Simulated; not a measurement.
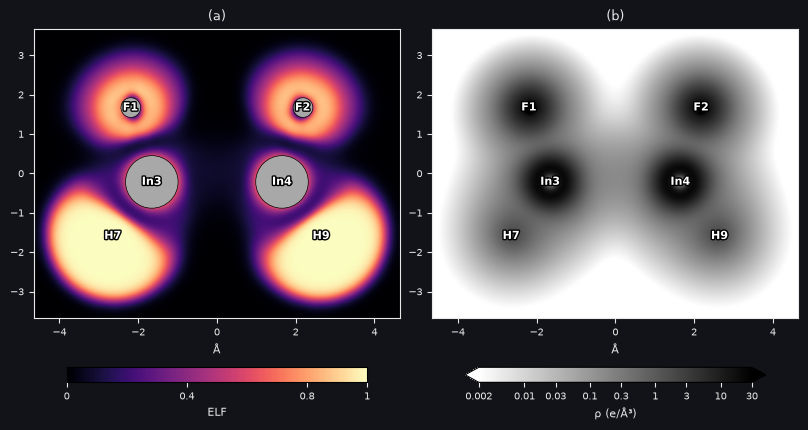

Figure 1: F$_{2}$H$_{4}$In$_{2}$O$_{2}$. (a) electron localisation function; (b) electron density on the plane of atoms F1, In3 and H7. Grey discs cover the atomic cores in the ELF map.

Geometry: PBE0-D4/def2-SVP; core potentials replace the inner electrons of In.

All numbers below come from an electronic-structure code, isolated molecule in a Gaussian basis; Kohn-Sham density functional theory, functional PBE0.

Input file:

```
crystal:
  periodic: [false, false, false]
  atoms:
    - {symbol: F, position_ang: [-0.074287, -1.392569, -2.327163]}
    - {symbol: F, position_ang: [-2.407779, 1.214688, 0.295954]}
    - {symbol: In, position_ang: [1.100001, -0.970126, -0.813359]}
    - {symbol: In, position_ang: [-0.664365, 1.001217, 1.169996]}
    - {symbol: O, position_ang: [-0.294438, -1.095398, 0.826834]}
    - {symbol: O, position_ang: [0.657266, 1.121223, -0.529732]}
    - {symbol: H, position_ang: [2.692167, -1.485337, -0.539097]}
    - {symbol: H, position_ang: [-1.100166, -1.571969, 0.583750]}
    - {symbol: H, position_ang: [-0.131155, 1.669147, 2.634650]}
    - {symbol: H, position_ang: [0.222747, 1.509126, -1.301823]}
basis:
  gaussian: {orbitals: def2-SVPD}
hamiltonian: {xc: pbe0}
output: {forces: true, orbitals: {seedname: orbitals}}
```

Run with:

```sh
dft run input.yaml --threads 2 --pin off --max-ram 6090MiB --events-out events.jsonl --progress --plain --runs-dir runs
```

What does the map show?

- The section cuts through F, In and H sites.
- In–F (1.96 Å): ρ is about 0.7 e/Å³ halfway; the ELF peaks at about 0.85 in the valence shell of F, 0.5 Å from its nucleus, and drops to about 0.10 between the two atoms.
- In–H (1.70 Å): ρ at the midpoint is about 1.3 e/Å³; the ELF climbs to about 1 towards the hydrogen.
- The ELF also peaks beside F2 and F1, away from the bonds: lone-pair regions.

Time and hardware: the run behind this (10 atoms in its input) needed 12 s (wall time) on 2 threads of Arm Neoverse V2. The host was shared, and the program was a development build.
